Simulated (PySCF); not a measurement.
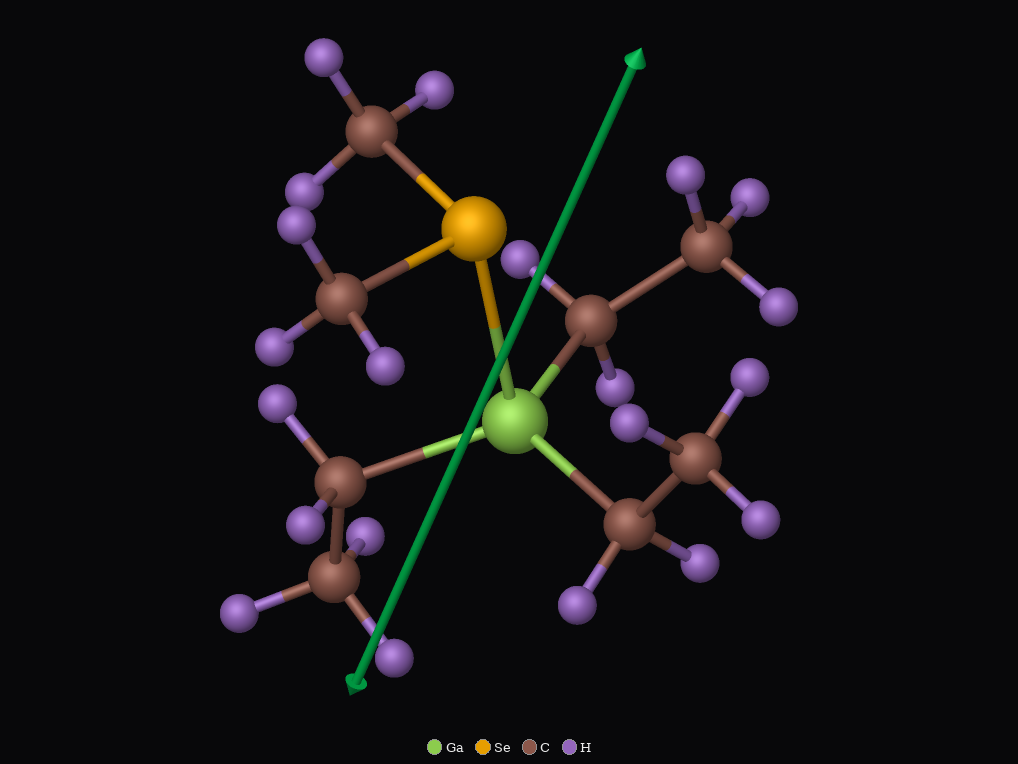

The double arrow shows the direction of the transition dipole to excited singlet state 11 (its length means nothing). The geometry was computed by an optimisation with PBE0-D3(BJ)/def2-SVP. No frequency run is at hand to confirm it as a minimum. Method: TDDFT PBE0/def2-SVPD, vertical, gas phase, core orbitals frozen in the response (PySCF 2.14.0).

### Give its energy, strength and character.

6.36 eV (195 nm), oscillator strength 0.029, mainly HOMO−2 → LUMO+2 (weight 0.82); transition dipole 1.11 D.

Time and hardware: the TDDFT PBE0/def2-SVPD run behind this (31 atoms in its input) needed 2 min (wall time) on 2 threads of AMD EPYC 9R45, with a peak memory of 3.3 GiB. The host was shared with other jobs.
